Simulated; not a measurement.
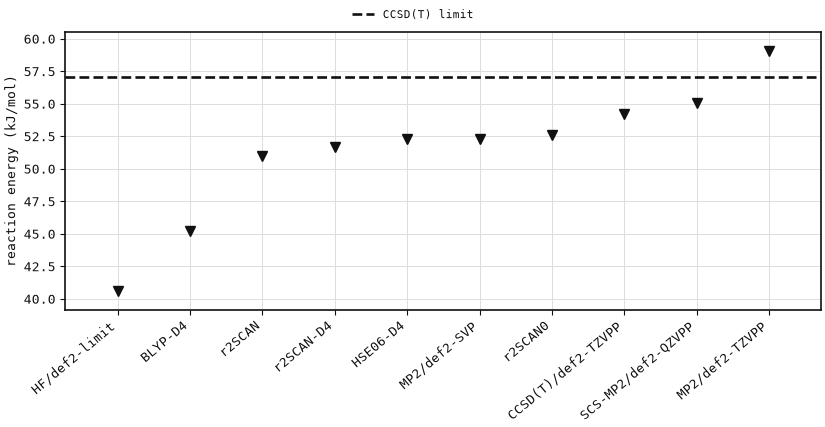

Electronic reaction energy of C₂H₉BOSi (BC(C)O[SiH3]) + AlSiH₅O (O[SiH2][AlH2]) → CH₇AlOSi (CO[SiH2][AlH2]) + CH₇BOSi (BCO[SiH3]) (SMILES in brackets) at several levels (functionals in def2-TZVPP unless a basis is named), isolated molecules at PBE0-D4 triple-zeta geometries, minima by their frequencies, no zero-point or thermal terms. The line is frozen-core CCSD(T) at the basis limit (MP2 extrapolated from triple and quadruple zeta, plus CCSD(T) less MP2 in a smaller set). No dispersion term is added to r2SCAN and r2SCAN0. The distance of MP2/def2-SVP, CCSD(T)/def2-TZVPP, SCS-MP2/def2-QZVPP and MP2/def2-TZVPP to the limit includes basis error.

What range do the values span, the line included?

Answer. From 40.6 kJ/mol (HF/def2-limit) to 59.0 kJ/mol (MP2/def2-TZVPP).

Give the values.

Answer.
```
             level  kJ/mol  less CCSD(T) limit
     HF/def2-limit    40.6               −16.4
           BLYP-D4    45.2               −11.8
            r2SCAN    51.0                −6.1
         r2SCAN-D4    51.7                −5.4
          HSE06-D4    52.3                −4.8
      MP2/def2-SVP    52.3                −4.7
           r2SCAN0    52.6                −4.5
CCSD(T)/def2-TZVPP    54.2                −2.8
SCS-MP2/def2-QZVPP    55.0                −2.0
    MP2/def2-TZVPP    59.0                 2.0
     CCSD(T) limit    57.0                 0.0
```

Note: one conformer of each flexible molecule.
